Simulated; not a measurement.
# CH5Si2 (charge -1): molecular dynamics, part 2 of 2

Aim: follow the molecule's vibrations and see whether its bonds hold. The start is relaxed first. Runs: 150 steps of 1 fs under a Langevin thermostat at 300 K; 40 steps of 2 fs under a Nosé-Hoover thermostat at 300 K. SMILES of the start: [CH-]=[SiH][SiH3].

RKS PBE/def2-SVP.

**6. Positions and forces**

Positions (Å) and forces (eV/Å):

```xyz
8
time_fs=19.0 T=239 dE=0.1316
C    -1.618    1.077   -1.564   -1.204    0.181   -0.665
Si   -0.146    0.882   -0.754    0.697   -0.536    0.559
Si    0.718   -0.700    0.834   -0.258    0.730    0.292
H    -2.481    0.388   -1.369    0.198    0.014    0.108
H     0.985    1.773   -1.099    0.494    0.471   -0.164
H     1.259   -0.175    2.191   -0.081   -0.139   -0.222
H     1.662   -1.807    0.514    0.557   -0.403   -0.227
H    -0.506   -1.471    1.189   -0.405   -0.318    0.319
8
time_fs=38.0 T=242 dE=0.1400
C    -1.601    1.091   -1.633    0.601   -0.090    0.262
Si   -0.095    0.889   -0.732   -0.047    0.173   -0.216
Si    0.748   -0.710    0.851    0.708    0.458   -0.621
H    -2.301    0.343   -1.178   -0.357   -0.092    0.086
H     1.152    1.636   -1.172    0.035    0.180   -0.016
H     1.486   -0.489    2.184   -0.026    0.107   -0.133
H     1.600   -1.760    0.141    0.213    0.032    0.083
H    -0.389   -1.525    1.214   -1.127   -0.769    0.554
8
time_fs=56.0 T=310 dE=0.2354
C    -1.465    0.969   -1.693   -0.041    0.476   -0.030
Si   -0.044    0.925   -0.692    0.313    0.450   -0.372
Si    0.695   -0.629    0.854    1.471   -0.807    0.274
H    -2.300    0.518   -1.104   -0.237   -0.377   -0.010
H     1.290    1.543   -1.171   -0.257   -0.133    0.016
H     1.662   -0.468    2.067   -0.253    0.340   -0.118
H     1.604   -1.669    0.132   -0.194    0.304   -0.033
H    -0.253   -1.605    1.433   -0.802   -0.253    0.274
8
time_fs=75.0 T=188 dE=0.2673
C    -1.507    0.884   -1.663    0.234    0.395    0.177
Si   -0.029    0.902   -0.696    0.259    0.445   -0.709
Si    0.694   -0.627    0.880   -0.285    0.859    1.292
H    -2.249    0.332   -1.012    0.053   -0.188   -0.105
H     1.351    1.576   -1.169   -0.871   -0.376    0.118
H     1.335    0.033    2.204   -0.193   -0.672   -0.728
H     1.736   -1.477    0.236    0.386   -0.527    0.143
H    -0.455   -1.496    1.438    0.418    0.064   -0.188
8
time_fs=94.0 T=354 dE=0.2737
C    -1.457    0.933   -1.581   -2.545   -0.892    0.586
Si    0.017    0.914   -0.717    1.298   -0.009    0.368
Si    0.704   -0.658    0.944    0.310   -0.306    0.665
H    -2.284    0.274   -0.961    1.527    1.041   -1.172
H     1.252    1.673   -1.269   -0.285   -0.258    0.199
H     1.213   -0.394    2.374   -0.059    0.470   -0.007
H     1.798   -1.713    0.708   -0.126   -0.003   -0.419
H    -0.494   -1.502    1.347   -0.119   -0.043   -0.221
8
time_fs=112.0 T=439 dE=0.2287
C    -1.398    1.000   -1.569    1.893    0.813    0.124
Si    0.137    0.887   -0.623   -1.094    0.301   -0.855
Si    0.715   -0.711    0.972   -0.764    0.047    0.301
H    -2.027    0.266   -1.070   -0.952   -0.925    0.556
H     1.342    1.689   -1.020    0.275    0.262   -0.091
H     1.100   -0.394    2.472   -0.067   -0.282   -0.619
H     1.633   -1.802    0.466    0.260   -0.171    0.221
H    -0.675   -1.391    0.998    0.450   -0.045    0.363
8
time_fs=131.0 T=348 dE=0.1706
C    -1.185    1.080   -1.581   -1.913   -0.235   -0.292
Si    0.169    0.904   -0.550    0.140   -0.055    0.209
Si    0.653   -0.757    0.963    0.966    0.032    0.796
H    -2.112    0.428   -1.249    1.302    0.626   -0.387
H     1.457    1.672   -0.730    0.141    0.127   -0.158
H     1.218   -0.319    2.358   -0.045   -0.219   -0.351
H     1.695   -1.774    0.466   -0.051    0.033    0.141
H    -0.492   -1.610    1.368   -0.539   -0.310    0.043
8
time_fs=150.0 T=359 dE=0.1844
C    -1.173    1.197   -1.689   -0.980   -0.705   -0.146
Si    0.104    1.013   -0.521   -0.439   -0.524   -0.073
Si    0.619   -0.771    1.028    0.295   -0.240    0.615
H    -2.050    0.447   -1.532    0.692    0.769    0.060
H     1.388    1.628   -0.971    0.516    0.223    0.244
H     1.313   -0.372    2.388   -0.173   -0.183   -0.513
H     1.543   -1.889    0.491   -0.036    0.225    0.099
H    -0.539   -1.652    1.570    0.127    0.435   -0.286
```

On run 1: Against a set 300 K the second half averages 338 K with a spread of 73 K. No bond forms or breaks.

**7. Run 2**

40 steps of 2 fs under a Nosé-Hoover thermostat at 300 K, from the relaxed start.

input.yaml

```yaml
crystal:
  periodic: [false, false, false]
  atoms:
    - { symbol: C, position_ang: [-1.728166, 1.025216, -1.589609] }
    - { symbol: Si, position_ang: [-0.191973, 0.869679, -0.776733] }
    - { symbol: Si, position_ang: [0.699634, -0.653889, 0.833012] }
    - { symbol: H, position_ang: [-2.413249, 0.200799, -1.242483] }
    - { symbol: H, position_ang: [0.928142, 1.862243, -1.062165] }
    - { symbol: H, position_ang: [1.136298, -0.10456, 2.194743] }
    - { symbol: H, position_ang: [1.91377, -1.502099, 0.441677] }
    - { symbol: H, position_ang: [-0.344456, -1.69739, 1.201567] }
total_charge: -1
basis:
  gaussian: { orbitals: def2-SVP }
hamiltonian:
  xc: pbe
md:
  timestep: 2.0
  n_steps: 40
  ensemble: nvt_nose_hoover
  temperature: 300.0
  initial_velocities: maxwell_boltzmann
  seed: 169823
  nose_hoover: { tau: 300.0, chain_length: 3 }
```

Command:

```sh
$ dft run input.yaml --threads 1 --pin off --max-ram 2048MiB --backend cpu --events-out ev --progress --plain --runs-dir out
```

Output, shortened:

```text
Warning: RAYON_NUM_THREADS=1 ignored (pool sized by the plan → 1); use --threads N
[...]
Functional definition: PBE
[...]
840 factors; their error is unknown
[...]
mean field -16855.57225308 eV, -619.4308551836 hartree, gradient 2.2e-5 eV, S^2 0.000000; 0 other end points of the search recorded, 0 dependent functions left out
[...]
reference -16855.57228959 eV, -619.4308565253 hartree; 20, 20 occupied and 55, 55 virtual orbitals, 840 factors
md step     0: t =     0.00 fs  T =   300.0 K  F+E_penalty+E_count = -16855.57225308 eV  E_kin = 0.232668 eV  conserved = -16855.33958509 eV  (28 SCF iters)
[...]
md step    10: t =    20.00 fs  T =   188.6 K  F+E_penalty+E_count = -16855.47240872 eV  E_kin = 0.146241 eV  conserved = -16855.32638731 eV  (29 SCF iters)
[...]
md step    20: t =    40.00 fs  T =   218.7 K  F+E_penalty+E_count = -16855.49782943 eV  E_kin = 0.169635 eV  conserved = -16855.32918276 eV  (29 SCF iters)
[...]
md step    40: t =    80.00 fs  T =   164.6 K  F+E_penalty+E_count = -16855.44786283 eV  E_kin = 0.127648 eV  conserved = -16855.32426348 eV  (28 SCF iters)
Total energy: -16855.44789916 eV, -619.4262852612 hartree
Atom 0 at    -1.750155     0.993128    -1.534557 Å, force     1.099697     1.396406    -0.697673 eV/Å
Atom 1 at    -0.172843     0.902412    -0.812793 Å, force    -0.048563    -0.395464     0.261642 eV/Å
Atom 2 at     0.688133    -0.665053     0.849295 Å, force    -0.065965     0.023981    -0.391350 eV/Å
Atom 3 at    -2.320084     0.111042    -1.316688 Å, force    -1.034988    -1.296745     0.586681 eV/Å
Atom 4 at     0.936261     1.900669    -1.121160 Å, force    -0.083349     0.044006     0.135291 eV/Å
Atom 5 at     1.061464    -0.113819     2.222417 Å, force     0.008874    -0.030924     0.074639 eV/Å
Atom 6 at     1.869624    -1.553180     0.500777 Å, force     0.380232     0.047953    -0.034019 eV/Å
Atom 7 at    -0.277303    -1.804339     1.143035 Å, force    -0.255939     0.210786     0.064789 eV/Å
Dipole moment:     0.540148    -0.390743     0.543991 e Å
```

Wall time 1.9 min (1 thread of Arm Neoverse N1, shared host); peak memory 0.12 GiB.

**8. Frames and traces**

One step in 2; energies are changes from step 0:

| time (fs) | T (K) | potential energy change (meV/atom) | conserved energy change (meV/atom) |
| --- | --- | --- | --- |
| 0.0 | 300 | 0.0 | 0.00 |
| 4.0 | 204 | 10.1 | 0.81 |
| 8.0 | 73 | 23.7 | 1.73 |
| 12.0 | 75 | 22.8 | 0.94 |
| 16.0 | 192 | 10.7 | 0.20 |
| 20.0 | 189 | 12.5 | 1.65 |
| 24.0 | 165 | 14.2 | 1.05 |
| 28.0 | 89 | 21.3 | 0.82 |
| 32.0 | 106 | 19.9 | 1.08 |
| 36.0 | 157 | 16.2 | 2.20 |
| 40.0 | 219 | 9.3 | 1.30 |
| 44.0 | 194 | 10.9 | 0.48 |
| 48.0 | 126 | 18.0 | 0.88 |
| 52.0 | 74 | 24.1 | 1.97 |
| 56.0 | 162 | 14.1 | 0.44 |
| 60.0 | 185 | 11.8 | 0.40 |
| 64.0 | 150 | 16.4 | 1.56 |
| 68.0 | 115 | 20.1 | 1.77 |
| 72.0 | 146 | 16.0 | 0.66 |
| 76.0 | 154 | 15.7 | 1.03 |
| 80.0 | 165 | 15.5 | 1.92 |

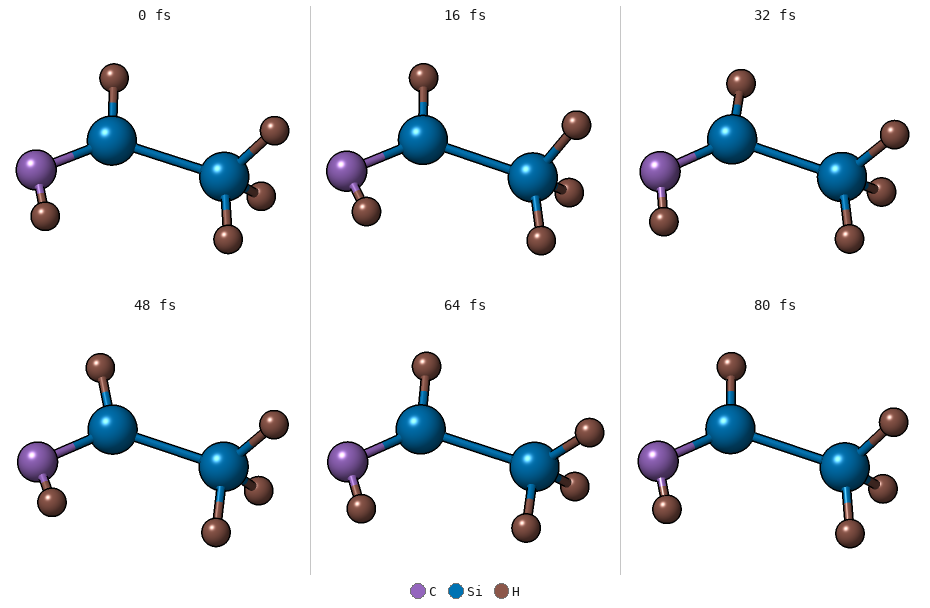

Six frames of the run, seen from a chosen angle. Sticks join atoms within a bonding distance in each frame.

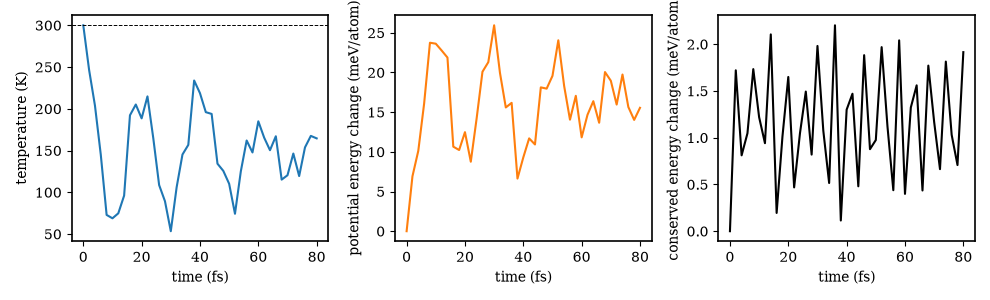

Time series of the run, each on its own scale. The dashed line is the set temperature.

**9. Snapshots as a file**

Positions (Å) and forces (eV/Å):

```xyz
8
time_fs=10.0 T=69 dE=0.1890
C    -1.733    1.016   -1.609   -0.086   -0.731    1.177
Si   -0.175    0.867   -0.759   -0.271    0.691   -0.786
Si    0.683   -0.656    0.822   -0.072    0.372   -0.177
H    -2.292    0.203   -0.971    0.124    0.399   -0.810
H     0.887    1.948   -1.124    0.028   -0.515    0.235
H     1.094    0.082    2.093    0.069   -0.317    0.189
H     1.886   -1.466    0.401    0.326   -0.053    0.032
H    -0.287   -1.768    1.179   -0.117    0.154    0.140
8
time_fs=20.0 T=189 dE=0.0998
C    -1.719    0.990   -1.571   -0.879   -0.820    0.517
Si   -0.172    0.880   -0.764   -0.386   -0.414    0.052
Si    0.669   -0.649    0.806    0.631    0.002    0.308
H    -2.370    0.130   -1.069    0.781    0.977   -0.649
H     1.001    1.764   -1.050    0.278    0.328   -0.192
H     1.100    0.005    2.134   -0.039   -0.136   -0.049
H     1.984   -1.405    0.432   -0.417    0.079    0.104
H    -0.311   -1.722    1.258    0.031   -0.015   -0.091
8
time_fs=30.0 T=53 dE=0.2076
C    -1.708    0.969   -1.528   -1.285   -0.607   -0.626
Si   -0.174    0.888   -0.772    0.653   -0.429    0.424
Si    0.668   -0.640    0.801   -0.004   -0.139    0.675
H    -2.451    0.093   -1.290    0.991    1.101    0.073
H     1.118    1.676   -1.068   -0.533    0.229   -0.148
H     1.091   -0.160    2.191   -0.001    0.268    0.048
H     1.939   -1.394    0.482    0.194   -0.317   -0.211
H    -0.334   -1.691    1.261   -0.014   -0.106   -0.236
8
time_fs=40.0 T=219 dE=0.0744
C    -1.716    0.974   -1.543   -1.023   -0.785   -0.024
Si   -0.166    0.882   -0.771    0.049    0.120   -0.165
Si    0.674   -0.638    0.816    0.359   -0.440    0.102
H    -2.458    0.125   -1.217    0.887    0.929   -0.156
H     0.938    1.849   -1.227   -0.128   -0.135    0.208
H     1.063   -0.157    2.227   -0.024   -0.055   -0.100
H     1.880   -1.528    0.425   -0.059    0.206    0.091
H    -0.363   -1.725    1.076   -0.061    0.160    0.044
8
time_fs=50.0 T=110 dE=0.1566
C    -1.736    0.983   -1.576   -0.278   -0.590    0.900
Si   -0.162    0.880   -0.776   -0.721    0.140   -0.418
Si    0.689   -0.647    0.834   -0.039   -0.007   -0.522
H    -2.392    0.209   -1.014    0.279    0.292   -0.580
H     0.747    1.975   -1.237    0.706    0.093    0.086
H     1.032   -0.171    2.242    0.029   -0.157    0.090
H     1.851   -1.567    0.412   -0.004    0.185    0.177
H    -0.451   -1.650    0.930    0.027    0.044    0.266
8
time_fs=60.0 T=185 dE=0.0946
C    -1.748    0.979   -1.567    0.362    0.263    0.191
Si   -0.173    0.889   -0.796    0.448    0.506   -0.022
Si    0.700   -0.655    0.839   -0.635    0.449    0.031
H    -2.376    0.203   -1.059   -0.188   -0.314   -0.064
H     0.929    1.965   -1.091   -0.396   -0.466    0.001
H     1.017   -0.303    2.296    0.020    0.151   -0.016
H     1.887   -1.515    0.507    0.221   -0.327   -0.162
H    -0.515   -1.554    1.002    0.168   -0.262    0.042
8
time_fs=70.0 T=120 dE=0.1517
C    -1.750    0.978   -1.536    0.821    1.132   -0.664
Si   -0.178    0.905   -0.815    0.077   -0.749    0.676
Si    0.697   -0.655    0.843    0.005   -0.508    0.156
H    -2.362    0.126   -1.262   -0.689   -0.873    0.479
H     1.016    1.788   -1.003    0.007    0.532   -0.302
H     1.024   -0.319    2.316    0.029    0.251   -0.198
H     1.927   -1.578    0.538   -0.352    0.256   -0.015
H    -0.426   -1.659    1.119    0.102   -0.041   -0.131
8
time_fs=80.0 T=165 dE=0.1244
C    -1.750    0.993   -1.535    1.100    1.396   -0.698
Si   -0.173    0.902   -0.813   -0.049   -0.396    0.262
Si    0.688   -0.665    0.849   -0.066    0.024   -0.391
H    -2.320    0.111   -1.317   -1.035   -1.297    0.587
H     0.936    1.901   -1.121   -0.083    0.044    0.135
H     1.062   -0.114    2.222    0.009   -0.031    0.075
H     1.870   -1.553    0.501    0.380    0.048   -0.034
H    -0.277   -1.804    1.143   -0.256    0.211    0.065
```

Reading of run 2. Against a set 300 K the second half averages 150 K with a spread of 33 K; 16 meV/atom has gone into potential energy, and a thermostat that acts over some 300 fs has not made it up in 80 fs. The conserved energy strays from its start by at most 2.20 meV/atom, 15 % of the mean kinetic energy, which is poor: the step of 2 fs is too long for the fastest motion. No bond forms or breaks.

**10. Outcome**

This closing draws on all 2 parts.

| quantity | value |
| --- | --- |
| relaxation of the start | 6 moves, 0.169 eV lower |
| run 1: length | 150 steps of 1 fs |
| run 1: temperature, first and last step | 262 and 359 K |
| run 1: temperature, second half | mean 338 K, from 169 to 481 K |
| run 1: potential energy, second half | +27 meV/atom from this run's first step |
| run 1: bonds formed or broken | 0 |
| run 2: length | 40 steps of 2 fs |
| run 2: temperature, first and last step | 300 and 165 K |
| run 2: temperature, second half | mean 150 K, from 74 to 219 K |
| run 2: potential energy, second half | +16 meV/atom from this run's first step |
| run 2: largest change of the conserved energy | 2.20 meV/atom |
| run 2: bonds formed or broken | 0 |

What this shows: Mean temperatures of the second halves: 338 K, 150 K. No bond formed or broke in any run. Averages from a run of 80 fs with 8 atoms are rough. The nuclei move classically, without zero-point motion, which matters most for hydrogen.
